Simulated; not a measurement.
# Electron bands of bismuthene bilayer in an electric field

Bismuthene bilayer, with a = 4.299 Å in the plane. A PBE calculation by the program (a plane-wave cutoff of 420 eV and 12 × 12 × 1 k-points). The field stands at right angles to the layer. Each panel has its zero at its own valence-band top.

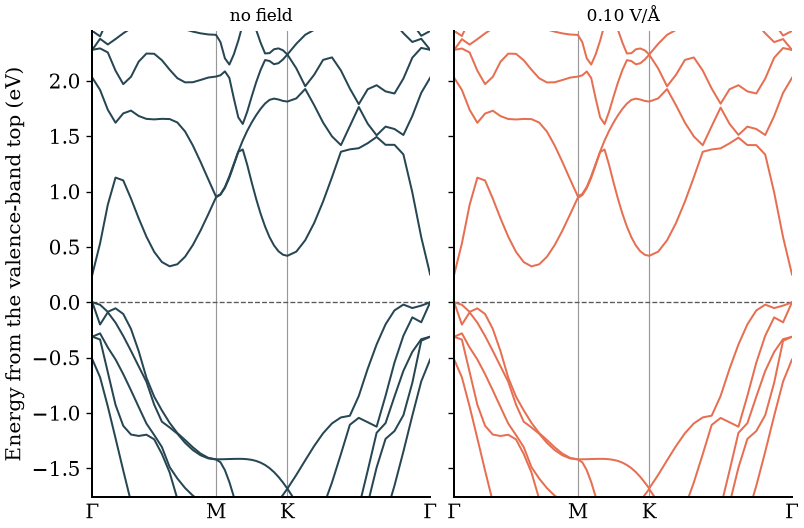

```
   field  gap on the path (eV)  smallest vertical gap (eV)  valence top  conduction bottom
no field                  0.25                        0.25            Γ                  Γ
0.10 V/Å                  0.25                        0.25            Γ                  Γ
```

The gap on this path changes by less than 0.01 eV. Spin–orbit coupling is left out.

Wall times of the underlying runs (PBE-D3(BJ), Bi, 4 atoms, k-mesh 12×12×1, cutoff 420 eV), all on 4 threads of Arm Neoverse V2, shared host:

| run | wall time |
| --- | --- |
| SCF, bands and DOS | 19 s |
| SCF and bands | 15 s |
